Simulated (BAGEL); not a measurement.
# ROHF/6-31G(d) (density fitting with qzvpp-jkfit, spherical functions) run of C2H4NO (SMILES [CH2]C(N)=O)

Aim: the vertical doublet–quartet gap of C2H4NO at ROHF/6-31G* (density fitting with qzvpp-jkfit, spherical functions), from 2 runs. 

Program for the calculation: BAGEL 1.2.2.

1 further run of the same task is left out (set aside as unsound or not needed). Runs told in other sessions of the task aren't counted.

## Step 1: The molecule

C2H4NO has 8 atoms, charge 0, and is taken as a doublet. SMILES: `[CH2]C(N)=O`. The shape is that of a GFN2-xTB optimisation.

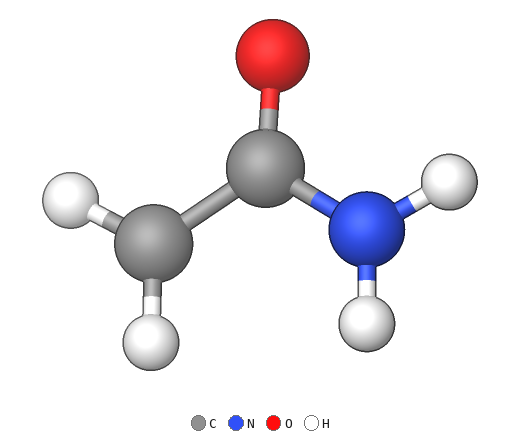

The structure, seen from a chosen angle (carbon grey, nitrogen blue, oxygen red, hydrogen white).

## Step 2: A single-point energy at ROHF/6-31G(d) (density fitting with qzvpp-jkfit, spherical functions)

Contents of input.json:

```json
{ "bagel": [

{
  "title": "molecule",
  "basis": "6-31gs.json",
  "df_basis": "qzvpp-jkfit",
  "angstrom": true,
  "geometry": [
    { "atom": "C", "xyz": [   -0.240800,    1.164780,   -0.208150 ] },
    { "atom": "C", "xyz": [   -0.398880,   -0.255320,   -0.262160 ] },
    { "atom": "N", "xyz": [    0.589040,   -0.980490,    0.354610 ] },
    { "atom": "O", "xyz": [   -1.331090,   -0.815730,   -0.827930 ] },
    { "atom": "H", "xyz": [    0.575150,    1.627470,    0.315340 ] },
    { "atom": "H", "xyz": [   -0.971810,    1.784590,   -0.691480 ] },
    { "atom": "H", "xyz": [    0.484210,   -1.979510,    0.398710 ] },
    { "atom": "H", "xyz": [    1.294180,   -0.545790,    0.921060 ] }
  ]
},
{ "title": "rohf", "charge": 0, "nopen": 1 },
{ "title": "print", "file": "orbitals.molden", "orbitals": true }

]}
```

The basis set 6-31G* is read from a file made from the Basis Set Exchange's data (not shown).

On the command line:

```console
$ BAGEL_NUM_THREADS=1 BAGEL input.json > input.out
```

The program printed:

```text
* using 1 threads per process

  ===============================================================
  ===============================================================

  *** Geometry ***

  { "atom" : "C", "xyz" : [     -0.455046,      2.201115,     -0.393346 ] },
  { "atom" : "C", "xyz" : [     -0.753774,     -0.482485,     -0.495411 ] },
  { "atom" : "N", "xyz" : [      1.113124,     -1.852858,      0.670116 ] },
  { "atom" : "O", "xyz" : [     -2.515396,     -1.541506,     -1.564561 ] },
  { "atom" : "H", "xyz" : [      1.086876,      3.075473,      0.595906 ] },
  { "atom" : "H", "xyz" : [     -1.836455,      3.372386,     -1.306708 ] },
  { "atom" : "H", "xyz" : [      0.915024,     -3.740732,      0.753453 ] },
  { "atom" : "H", "xyz" : [      2.445646,     -1.031394,      1.740551 ] },

  Number of auxiliary basis functions:      376

  Since a DF basis is specified, we compute 2- and 3-index integrals:
    o Being stored without compression. Storage requirement is 0.012 GB

  Number of basis functions:       64
  Number of electrons      :       31

    * METHOD: MOLECULE                             0.13

  *** Open-shell HF ***

  === Nuclear Repulsion ===
   114.7493187626

      * DIIS with orbital gradients will be used.

  === ROHF iteration (6-31gs.json) ===
      0       -207.09617308          0.05181269           0.06
      1       -207.24681839          0.03574611           0.06
      2       -207.29344776          0.02523866           0.06
      3       -207.33963346          0.00227130           0.06
      4       -207.34037586          0.00101215           0.06
      5       -207.34064965          0.00036487           0.06
      6       -207.34071162          0.00011227           0.06
      7       -207.34072675          0.00005362           0.06
      8       -207.34072905          0.00001266           0.06
      9       -207.34073052          0.00000787           0.06
     10       -207.34073011          0.00000284           0.06
     11       -207.34073015          0.00000133           0.06
     12       -207.34073008          0.00000065           0.06
     13       -207.34073007          0.00000028           0.06
     14       -207.34073007          0.00000012           0.06
     15       -207.34073007          0.00000006           0.06
     16       -207.34073007          0.00000002           0.06
     17       -207.34073007          0.00000001           0.06
     18       -207.34073007          0.00000000           0.06
    * SCF iteration converged.

    * S^2 (ROHF) is 0.7500

    * Permanent dipole moment:
           (   -1.258059,    -0.602248,    -0.935393) a.u.

    * METHOD: ROHF                                 1.20

    * METHOD: PRINT                                0.01

  ===============================================================
```

It took 1.5 s on 1 thread of Arm Neoverse V2, shared host.

## Step 3: The quartet at the same level

Contents of hf.json:

```json
{ "bagel": [

{
  "title": "molecule",
  "basis": "6-31gs.json",
  "df_basis": "qzvpp-jkfit",
  "angstrom": true,
  "geometry": [
    { "atom": "C", "xyz": [   -0.240800,    1.164780,   -0.208150 ] },
    { "atom": "C", "xyz": [   -0.398880,   -0.255320,   -0.262160 ] },
    { "atom": "N", "xyz": [    0.589040,   -0.980490,    0.354610 ] },
    { "atom": "O", "xyz": [   -1.331090,   -0.815730,   -0.827930 ] },
    { "atom": "H", "xyz": [    0.575150,    1.627470,    0.315340 ] },
    { "atom": "H", "xyz": [   -0.971810,    1.784590,   -0.691480 ] },
    { "atom": "H", "xyz": [    0.484210,   -1.979510,    0.398710 ] },
    { "atom": "H", "xyz": [    1.294180,   -0.545790,    0.921060 ] }
  ]
},
{ "title": "rohf", "charge": 0, "nopen": 3 },
{ "title": "print", "file": "orbitals.molden", "orbitals": true }

]}
```

The basis set 6-31G* is read from a file made from the Basis Set Exchange's data (not shown).

On the command line:

```console
$ BAGEL_NUM_THREADS=1 BAGEL hf.json > hf.out
```

The program printed:

```text
* using 1 threads per process

  ===============================================================
  ===============================================================

  *** Geometry ***

  { "atom" : "C", "xyz" : [     -0.455046,      2.201115,     -0.393346 ] },
  { "atom" : "C", "xyz" : [     -0.753774,     -0.482485,     -0.495411 ] },
  { "atom" : "N", "xyz" : [      1.113124,     -1.852858,      0.670116 ] },
  { "atom" : "O", "xyz" : [     -2.515396,     -1.541506,     -1.564561 ] },
  { "atom" : "H", "xyz" : [      1.086876,      3.075473,      0.595906 ] },
  { "atom" : "H", "xyz" : [     -1.836455,      3.372386,     -1.306708 ] },
  { "atom" : "H", "xyz" : [      0.915024,     -3.740732,      0.753453 ] },
  { "atom" : "H", "xyz" : [      2.445646,     -1.031394,      1.740551 ] },

  Number of auxiliary basis functions:      376

  Since a DF basis is specified, we compute 2- and 3-index integrals:
    o Being stored without compression. Storage requirement is 0.012 GB

  Number of basis functions:       64
  Number of electrons      :       31

    * METHOD: MOLECULE                             0.13

  *** Open-shell HF ***

  === Nuclear Repulsion ===
   114.7493187626

      * DIIS with orbital gradients will be used.

  === ROHF iteration (6-31gs.json) ===
      0       -206.90464497          0.04129722           0.05
      1       -207.04203423          0.02587990           0.06
      2       -207.08436431          0.01579810           0.06
      3       -207.11362853          0.00531271           0.05
      4       -207.12199339          0.00333656           0.05
      5       -207.12904057          0.00180091           0.06
      6       -207.13163014          0.00095827           0.05
      7       -207.13256911          0.00076176           0.06
      8       -207.13311482          0.00065308           0.05
      9       -207.13363627          0.00063698           0.05
[... 27 lines of this table left out ...]
     37       -207.13810715          0.00000003           0.05
     38       -207.13810715          0.00000002           0.05
     39       -207.13810715          0.00000001           0.05
     40       -207.13810715          0.00000001           0.05
    * SCF iteration converged.

    * S^2 (ROHF) is 3.7500

    * Permanent dipole moment:
           (   -0.506549,    -0.074971,    -0.483443) a.u.

    * METHOD: ROHF                                 2.33

    * METHOD: PRINT                                0.01

  ===============================================================
```

It took 2.6 s on 1 thread of Arm Neoverse V2, shared host.

## Step 4: What came out

Level: ROHF/6-31G* (density fitting with qzvpp-jkfit, spherical functions).

| quantity | value |
| --- | --- |
| doublet: total energy | -207.34073 Eh |
| doublet: dipole moment | 4.27 D |
| doublet: ⟨S²⟩ | 0.750 |
| quartet: total energy | -207.13811 Eh |
| quartet: dipole moment | 1.79 D |
| quartet: ⟨S²⟩ | 3.750 |
| vertical energy of the quartet above the doublet | 5.514 eV |

In words: At this shape the quartet lies 5.51 eV (532 kJ/mol) above the doublet.
